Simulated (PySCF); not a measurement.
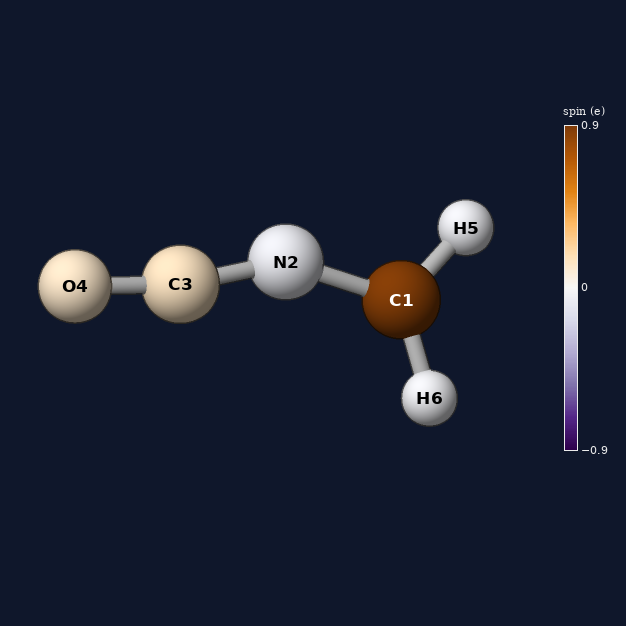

Atoms are coloured by their Mulliken spin populations. Charge 0, doublet. The geometry was computed by an optimisation with GFN2-xTB. No frequency run is at hand to confirm it as a minimum. Level of theory: UKS B3LYP, pcH-1 on C H N O, non-relativistic (PySCF 2.14.0).

Give the Mulliken spin populations atom by atom.

| atom | value (e) |
| --- | --- |
| C1 | 0.88 |
| N2 | −0.06 |
| C3 | 0.14 |
| O4 | 0.13 |
| H5 | −0.04 |
| H6 | −0.04 |

Mulliken values depend strongly on the basis set.

Time and hardware: the PySCF run behind this (6 atoms in its input) took 36 s of wall time on one thread (processor not recorded).
